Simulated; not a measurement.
# Pair distribution of 78SiO₂–12MgO–6K₂O–4TiO₂ (mol %) glass

A 78SiO₂–12MgO–6K₂O–4TiO₂ (mol %) glass at 2.41 g/cm³. 147 atoms were held at 4000 K as a melt, then quenched to 300 K at 50 K/ps, with the pair potential of Pedone and co-workers (2006). After that cell and atoms were relaxed with PBE. g(r) compares the number of pairs at each distance with that of a uniform spread of atoms; distances are smeared by 0.07 Å. Other pairs aren't drawn.

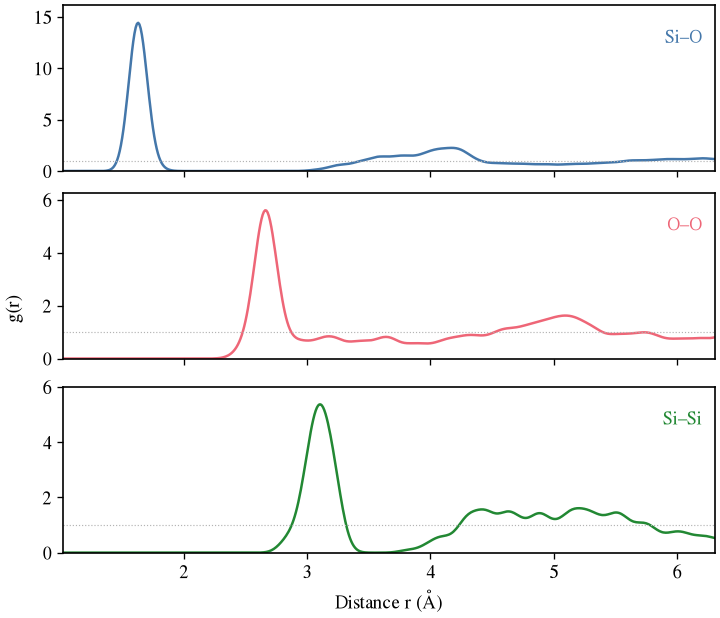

The Si–O bonds average 1.64 Å, with a spread of 0.03 Å, and no Si–O pair lies between 1.80 and 3.06 Å, so neighbours can be counted without a choice of cutoff: 4.03 for each Si atom on average. The first O–O peak is at 2.66 Å, 1.62 times the bond length; in a regular tetrahedron the edge is 1.63 times the distance from the centre to a corner. The curves end at 6.3 Å, half the width of the periodic box.

Unless a measurement is named, the values are calculated.

Cost of the run (cell relaxation, PBE, K6Mg6Ti2Si40O93, 147 atoms, k-mesh 1×1×1, cutoff 420 eV): 32 min of wall time on 4 threads of Arm Neoverse N1, shared host.
